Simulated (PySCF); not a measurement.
C5H5F3: excited-state calculation

System: C5H5F3, SMILES FC(F)=C(F)C1CC1.
Method: TDDFT CAM-B3LYP/def2-SVPD, vertical, IEF-PCM chloroform (non-equilibrium linear response), core orbitals frozen in the response (PySCF 2.14.0).

The geometry comes from this level: PBE0-D3(BJ)/def2-SVP. It belongs to a series of runs on one base structure; here: solvent chloroform.

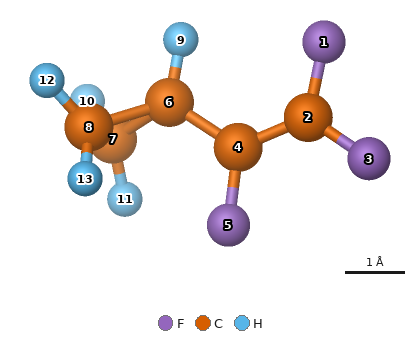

*The structure as given in the input (ball-and-stick view, seen at a tilt; atoms are numbered from 1 in the order of the input).*

Bond lengths as drawn: C–C 1.33 to 1.51 Å, C–F 1.31 to 1.34 Å and C–H 1.09 Å.

### Key numbers

| quantity | value |
| --- | --- |
| outcome | converged |
| total energy | −492.486904 hartree |
| HOMO | −8.19 eV |
| LUMO | 1.21 eV |
| dipole moment | 2.59 D |
| mean polarisability | 74.05 a.u. |
| lowest excitation | 6.22 eV |
| hardware | 1 CPU thread, shared host |
| wall time | 67 s |
| peak memory | 1 GiB |

### Input
```
{"job": {"kind": "uv", "xc": "CAM-B3LYP", "basis": "def2-SVPD", "solvent": "chloroform", "nstates": 6, "ntriplets": 0}, "charge": 0, "multiplicity": 1}
F      1.748647     0.793868    -1.960159
C      1.809244     0.414708    -0.701887
F      3.035834     0.425040    -0.244061
C      0.735010     0.067122     0.007558
F      0.910348    -0.293693     1.284829
C     -0.647202     0.043652    -0.486358
C     -1.606143    -0.983677     0.056388
C     -1.769381     0.453837     0.431652
H     -0.736194     0.309698    -1.541808
H     -2.314952    -1.432089    -0.643836
H     -1.224441    -1.664808     0.820953
H     -2.592887     1.023479    -0.005736
H     -1.500085     0.745477     1.449852
```

The first line tells a small driver script what to run in PySCF; the rest is the geometry in Å.

Launch command:
```bash
OMP_NUM_THREADS=1 python <driver script> task.json out
```

### The program's output
```
coarse grid: 11792 points
cycle   1  E = -492.3110188219  dE =  1.522e+00  |g| = 7.309e-01  |ddm| = 5.592e+00
cycle   2  E = -492.2813668157  dE =  2.965e-02  |g| = 8.916e-01  |ddm| = 1.849e+00
cycle   3  E = -492.4126277074  dE = -1.313e-01  |g| = 6.385e-02  |ddm| = 9.654e-01
cycle   4  E = -492.4132370053  dE = -6.093e-04  |g| = 2.534e-02  |ddm| = 1.012e-01
cycle   5  E = -492.4133485969  dE = -1.116e-04  |g| = 9.730e-03  |ddm| = 4.825e-02
cycle   6  E = -492.4133654963  dE = -1.690e-05  |g| = 1.929e-03  |ddm| = 1.370e-02
cycle   7  E = -492.4133663865  dE = -8.902e-07  |g| = 5.310e-04  |ddm| = 4.603e-03
final grid: 117712 points
cycle   8  E = -492.4868998118  dE = -3.618e-05  |g| = 4.362e-03  |ddm| = 9.088e-02
cycle   9  E = -492.4868990133  dE =  7.985e-07  |g| = 5.103e-03  |ddm| = 1.176e-02
cycle  10  E = -492.4869035305  dE = -4.517e-06  |g| = 3.458e-04  |ddm| = 4.936e-03
cycle  11  E = -492.4869035477  dE = -1.726e-08  |g| = 1.952e-04  |ddm| = 7.774e-04
cycle  12  E = -492.4869035566  dE = -8.828e-09  |g| = 1.899e-05  |ddm| = 3.536e-04
cycle  13  E = -492.4869035567  dE = -9.152e-11  |g| = 7.381e-06  |ddm| = 5.740e-05
```

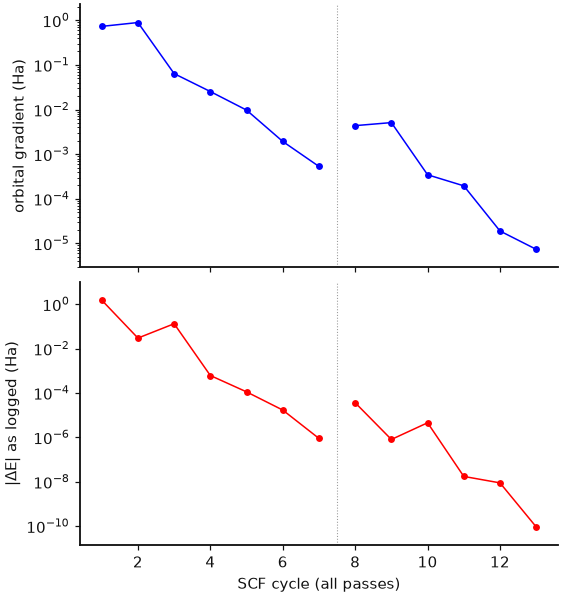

*Convergence of the self-consistent field: orbital gradient and size of the energy change against the SCF cycle. The dotted line marks the change from a coarse to the final integration grid.*

The first 7 cycles use a coarse grid, the final grid takes over at cycle 8, and the field converges after 13 cycles in all.

```
converged SCF energy = -492.4869035567

Static polarisability (au): isotropic 74.049, principal 60.496 64.721 96.931

Singlet excitations
state   eV       nm        f      main configurations
  1   6.2206    199.3   0.01251   H->L 0.87
  2   6.8491    181.0   0.00234   H->L+2 0.57, H->L+6 0.13
  3   7.2004    172.2   0.76348   H->L+1 0.88
  4   7.5195    164.9   0.00156   H->L+3 0.85
  5   7.8164    158.6   0.01710   H->L+4 0.80
  6   7.8380    158.2   0.00640   H->L+6 0.46, H->L+2 0.22, H->L+4 0.10
```

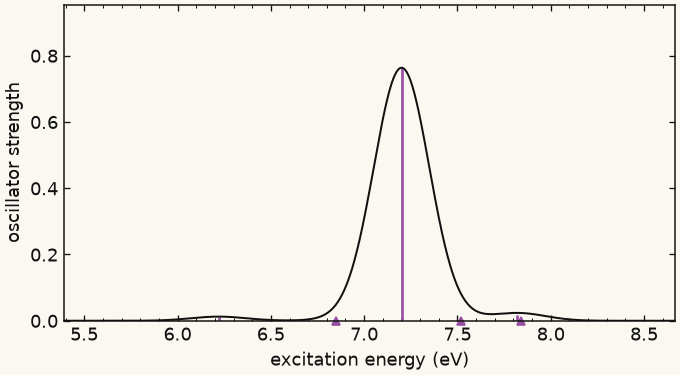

*Computed excitations as sticks (degenerate states added up, dark ones marked on the axis), with a Gaussian envelope of 0.35 eV full width at half maximum, scaled to the tallest.*

Of the 6 states the lowest lies at 6.22 eV (f = 0.013); the strongest line is at 7.20 eV, or 172 nm (f = 0.763).

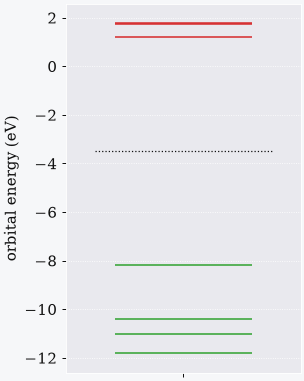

*Orbital energies near the frontier; the dotted line parts filled from empty levels, and levels within 0.02 eV of each other stand side by side.*

Highest filled −8.19 eV, lowest empty 1.21 eV, 9.40 eV apart.

Hardware used: one thread of AMD EPYC. The machine was shared with other jobs.
